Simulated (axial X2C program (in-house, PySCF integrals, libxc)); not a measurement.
# Relativistic diatomic calculation for AtN⁻

System: AtN⁻, single determinant with M_S = 1/2 and |Λ| = 0 (not the lowest found).
Method: PBE0, spin-free X2C-1e, At dyall-acv3z, N dyall-av3z (cores contracted) (axial X2C program (in-house, PySCF integrals, libxc)).

## Input file
```
{"zs": [85, 7], "q": -1, "bas": ["dyall-acv3z", "dyall-av3z"], "levels": ["PBE0", "HF", "PBE"], "cc": true, "r0": 2.18, "thr": -1.0, "nmax": 90, "npts": 10, "nst": 2, "ntry": 6}
```

The line is the task of a batch: nuclear charges, charge, bases, the levels to run, a first guess of the distance and further settings. This report covers PBE0 without spin-orbit coupling. The log is that of the reference distance 2.972 Å.

Hardware: 1 thread of Arm Neoverse V1, 24 GiB of memory available, shared host.

The run was one of a batch that the task file lists, launched with:
```bash
python <driver script> task.json out
```

## Output
```
spin-free X2C-1e  PBE0
basis functions 221  fitting functions 1197  grid points 5084
iter        total energy     max residual
   1     -22928.324763485     3.00e+00
   2     -22928.329811560     5.19e-04
   3     -22928.329812631     1.24e-03
   4     -22928.329813312     1.41e-04
   5     -22928.329813489     1.56e-04
   6     -22928.329813533     3.51e-05
   7     -22928.329813549     1.76e-05
   8     -22928.329813550     3.24e-06
converged
one-electron -31527.42532114  Coulomb 8921.02546356  exact exchange -105.35470506  xc functional -322.51752564  nuclear repulsion 105.94227473
```

## The points of the curve

```csv
R (Å),E (hartree),"dipole (D; origin at the first atom, positive when the second is positive)",highest filled (eV),lowest empty (eV)
2.794,−22928.330927,−3.72,−0.48,2.25
2.883,−22928.330502,−3.73,−0.71,2.08
2.972,−22928.329814,−3.72,−0.90,1.91
3.076,−22928.328797,−3.69,−1.10,1.73
3.180,−22928.327656,−3.65,−1.25,1.55
```

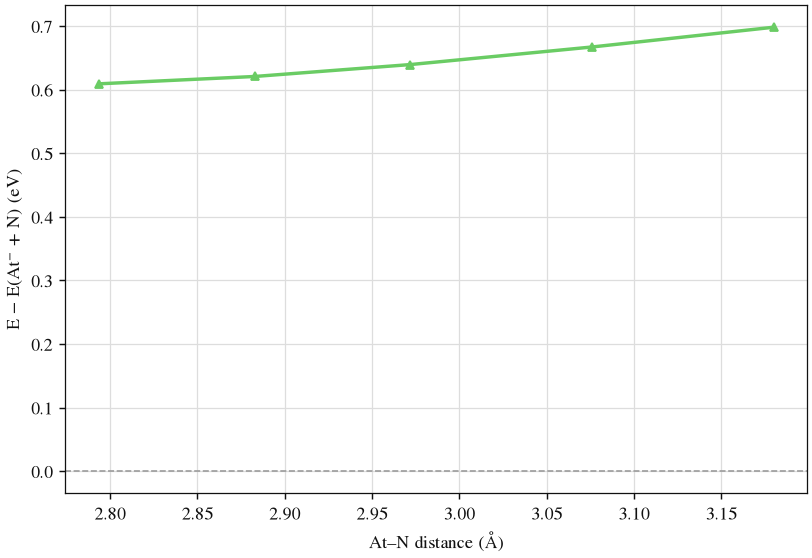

*Energy at 5 bond lengths, for one set of occupations held fixed; the line joins the points.*

The lowest point is at 2.79 Å, the end of the range, so no minimum is bracketed. The whole curve lies above At⁻ + N, so the molecule isn't bound against them at this level.

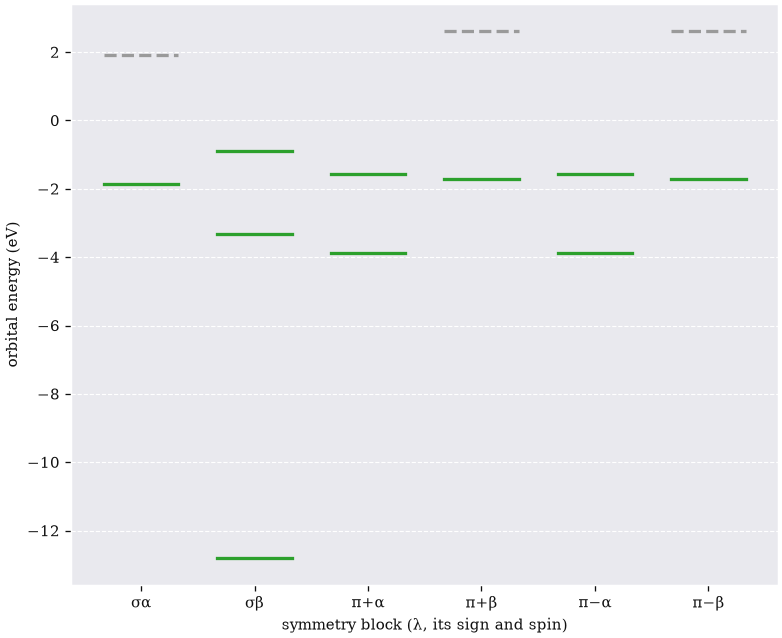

*Orbital energies near the frontier at 2.97 Å, filled (solid) and empty (dashed); a label such as π−α means λ = −1 and α spin.*

The highest filled orbital (σβ; 63 % At p, 28 % N p) lies at −0.90 eV, the lowest empty one (σα; 58 % N p, 31 % At p) at 1.91 eV.

## Results in brief

```tsv
quantity	value
outcome	converged
largest ⟨S²⟩ along the curve	1.76
wall time	5.7 s
peak memory	0.89 GiB
```

## Notes

⟨S²⟩ reaches 1.76 where a pure state of this multiplicity has 0.75, so the determinant is spin-contaminated. To bear in mind: 5 of the 10 points asked for were kept.
